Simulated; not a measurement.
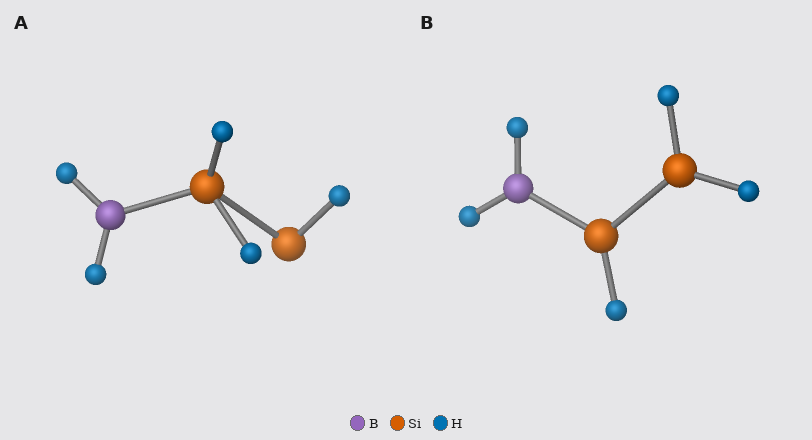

2 stationary structures of one formula. Geometries: PBE0-D4/def2-TZVP. Electronic energies: PBE0-D4/def2-TZVP, without zero-point energy. No frequency run is at hand to confirm each as a minimum. Each is one conformer, not always the lowest.

> Rank them by energy, lowest first.

B is lowest (Cs); A lies 58.6 kJ/mol above it (C1).

Give E(B) − E(A) in kJ/mol at these levels too: PBE0-D4/def2-TZVP; r2SCAN-D4/def2-TZVPP; PBE-D4/def2-TZVPP; B3LYP-D4/def2-TZVPP; RHF-CCSD(T) (frozen core)/def2-TZVPP; ωB97M-V/def2-TZVPP; PBE0-D4/def2-TZVPP.

| level | E(B) − E(A) (kJ/mol) |
| --- | --- |
| PBE0-D4/def2-TZVP | −58.6 |
| r2SCAN-D4/def2-TZVPP | −65.7 |
| PBE-D4/def2-TZVPP | −59.7 |
| B3LYP-D4/def2-TZVPP | −63.1 |
| RHF-CCSD(T) (frozen core)/def2-TZVPP | −62.2 |
| ωB97M-V/def2-TZVPP | −43.9 |
| PBE0-D4/def2-TZVPP | −58.5 |

Timing: 14 timed runs behind this (inputs of 8 atoms) took 1.9 to 28 s of wall time each (median 3.9 s), on 2 threads of Arm Neoverse V2. The hosts were shared, and the program was a development build.
